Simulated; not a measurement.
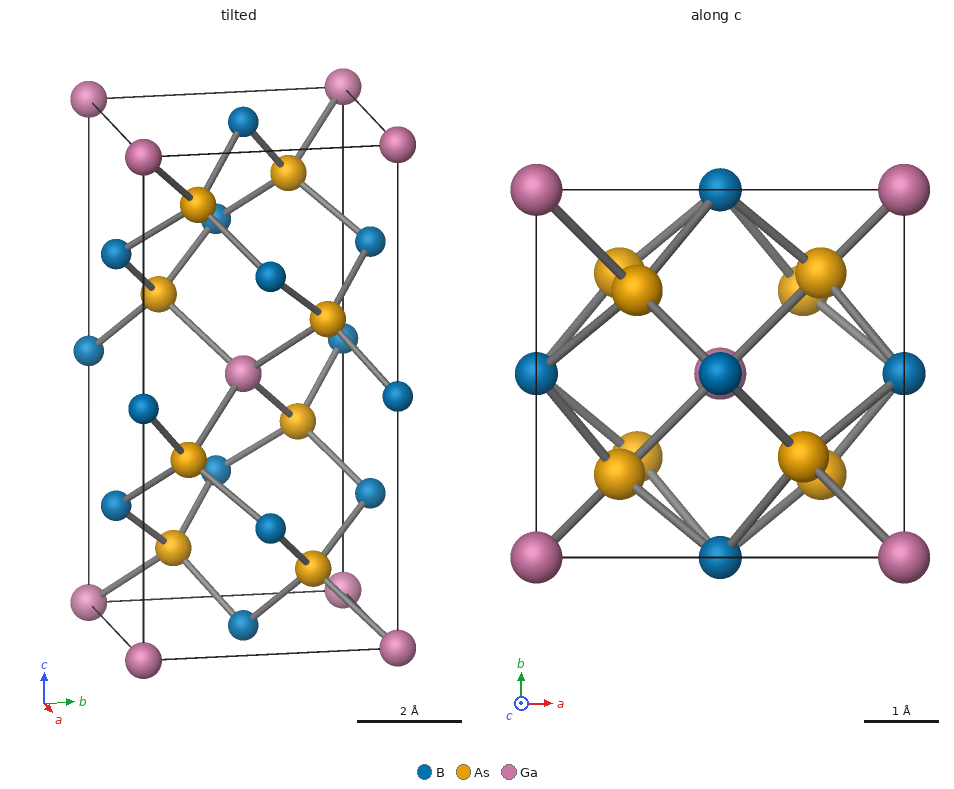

Ball-and-stick representation of a periodic structure, projected slightly off an axis and along the c axis. The conventional unit cell is outlined; an atom on or near a face, edge or corner is repeated at each equivalent position.

GaB3As4, space group I-42m (No. 121), a = 5.018 Å, b = 5.018 Å, c = 9.975 Å, α = 90.00°, β = 90.00°, γ = 90.00°. Starting structure: a structure type filled with these elements by a generator (whether the compound takes this form wasn't checked). Earlier steps of the study may have refined or changed the cell and positions. An electronic-structure calculation with the program was run on it.

This one geometry was computed with an electronic-structure code (DFT, plane waves, PAW) at five levels of theory: HSE06, PBE0, r2SCAN, PBE and PBE with spin-orbit coupling. It was relaxed beforehand with r2SCAN.

Which level gives the highest pressure at this volume, and what does that say about its equilibrium volume?

Answer. Highest: PBE (2.3 GPa) and PBE with spin-orbit coupling (2.3 GPa), which points to the largest equilibrium volume. Lowest, with the smallest volume: HSE06 (-0.5 GPa) and PBE0 (-0.7 GPa). Levels within 0.5 GPa of each other can't be told apart.

How does the band gap change with the level of theory?

Answer. PBE with spin-orbit coupling: a gap of 0.77 eV, indirect; PBE: a gap of 0.85 eV, indirect; r2SCAN: a gap of 1.06 eV, indirect; HSE06: a gap of 1.47 eV, indirect; PBE0: a gap of 2.13 eV, indirect.

Collect the results in a table.

Answer.
| level | cutoff (eV) | k-mesh of the run's cell | gap (eV) | pressure (GPa) |
| --- | --- | --- | --- | --- |
| HSE06 | 420 | 4×4×4 | 1.47 | -0.5 |
| PBE0 | 420 | 4×4×4 | 2.13 | -0.7 |
| r2SCAN | 500 | 8×8×8 | 1.06 | 0.0 |
| PBE | 420 | 8×8×8 | 0.85 | 2.3 |
| PBE with spin-orbit coupling | 420 | 8×8×8 | 0.77 | 2.3 |

Gaps are taken on the k-mesh, the band path or extra points of each run.

Cost: 5 timed runs behind this (inputs of 8 atoms) took 27 s to 6.4 min of wall time each (median 2.8 min), on 4 threads of Intel Xeon at 2.5 GHz (Skylake/Cascade Lake). For example: PBE band structure, 27 s; r2SCAN single point, 38 s; PBE0 single point, 6.2 min; HSE06 single point, 6.4 min. Launch command: `dft run input.yaml --threads 4 --pin off --max-ram 6451MiB --backend cpu --events-out ev --progress --plain --runs-dir out`. The times give a sense of scale, and aren't a controlled comparison. The hosts were shared, and the program was a development build.
